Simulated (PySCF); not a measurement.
```xyz
5
charge 0, multiplicity 1
Si   -0.8905   -0.3529   -0.3085
H     0.3851   -0.9894   -0.6631
Cl   -2.4143   -1.3444   -1.2120
Cl   -1.1403   -0.4161    1.7046
Cl   -0.8769    1.5792   -0.9292
```

What structure does this define?

It has 5 atoms: 3 chlorine, 1 hydrogen and 1 silicon (Cl3HSi). This geometry has C3v symmetry. Coordination: 1 Si tetrahedral.

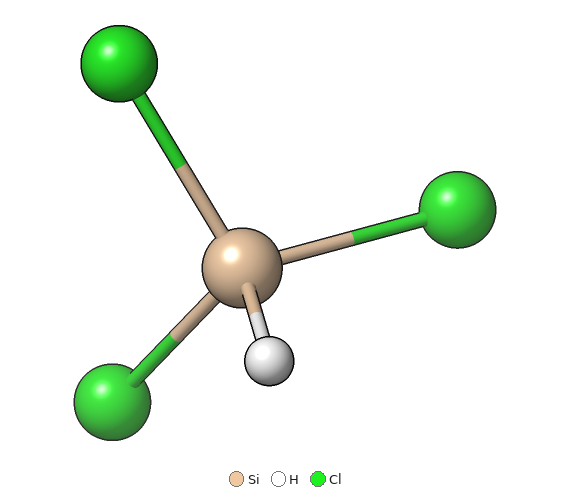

(Drawn from a calculation with PySCF.)
